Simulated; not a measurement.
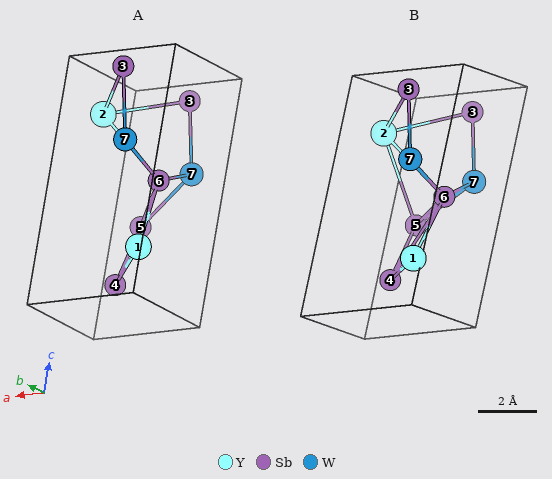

Two geometries of solid Y$_{2}$Sb$_{4}$W (built on the Nd2Sn4Rh-38 type type), drawn at one scale. One is the start of a relaxation, the other its converged end. Style: ball-and-stick. Shown: the cell of the calculation, reduced to other axes, from a free direction. Lengths and directions refer to the drawn axes.

All numbers below come from an electronic-structure code, DFT, PBEsol, plane waves, PAW. Settings: plane-wave cutoff 420 eV; k-point mesh 4 × 4 × 4; occupations fermi dirac; smearing width 0.05 eV; no spin polarisation; cell and atoms relaxed; force threshold 0.01 eV/Å; at most 120 steps.

Which one is relaxed?

Answer. Structure A is the relaxed one. Case: shaken. Over 15 accepted moves (20 points after the start) the energy falls by 64.6 meV per atom. Largest force component: 2.2 eV/Å at the start, 0.0035 eV/Å at the end. Pressure: 1.69 GPa at the start and 0.00 GPa at the end. The line search rejected the trial steps at points 6, 10, 12 of the run, counted from 0. The SCF was repeated twice at an unchanged geometry on a basis and grid sized afresh for the cell, which shifted the energy by 0.2 meV per atom at most. The largest move relative to the cell is that of Y1, 0.46 Å roughly along −b. Largest moves by element: Y 0.46 Å, Sb 0.43 Å, W 0.18 Å. The volume changes by +0.2 %, with a 4.326 → 4.130 Å (−4.5 %), b 4.945 → 5.134 Å (+3.8 %), c 8.603 → 8.774 Å (+2.0 %), α 91.5° → 82.6°. Near-neighbour distances that change, for instance: Y1–Sb6 3.559 → 4.579 Å, Y2–Sb5 3.732 → 4.477 Å, Sb4–Sb5 3.471 → 4.141 Å, Y2–Sb4 3.849 → 3.307 Å. Among the angles between lasting bonds that change: Y1–Sb6–W7 154.6° → 136.6°, Sb5–W7–Sb5 115.9° → 102.9°, Y1–Sb6–W7 67.0° → 79.7°. The space group (tolerance 0.01 Å) goes from P1 (No. 1) to Cm (No. 8).

The PBEsol relaxation behind this (7 atoms in its input) took 3.7 min of wall time on 4 threads of Arm Neoverse V1, with a peak memory of 0.75 GiB. Command: `dft run input.yaml --threads 4 --pin off --max-ram 4608MiB --backend cpu --events-out ev --progress --plain --runs-dir out`. The host was shared with other jobs. The program was a development build.
